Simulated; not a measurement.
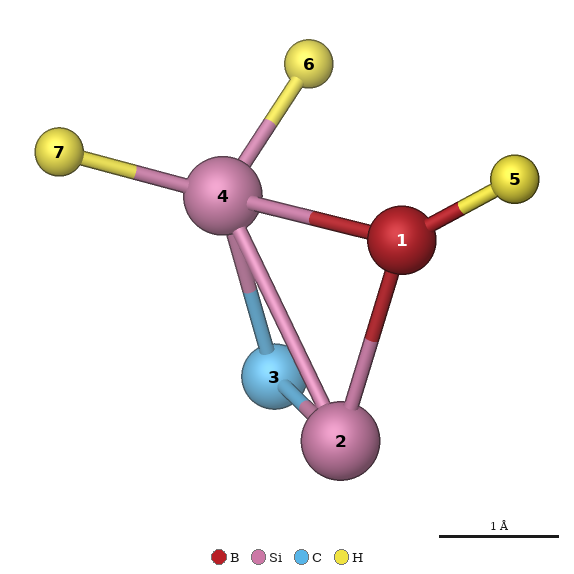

Atoms carry their numbers in the input. Computed geometry: PBE0-D4/def2-TZVP optimisation. No frequency run is at hand to confirm it as a minimum.

**How are the neighbours of atom 2 arranged?**

Si2 has 3 neighbours (B1 at 1.93, C3 at 1.76, Si4 at 2.37 Å); the arrangement is trigonal pyramidal.

**What is the dihedral angle Si4–B1–Si2–C3?**

29° in size, that is syn (eclipsed).

Run time: the PBE0-D4/def2-TZVP run behind this (7 atoms in its input) took 28 s of wall time on 2 threads of Arm Neoverse V1. The host was shared, so the time is rough. The program was a development build.
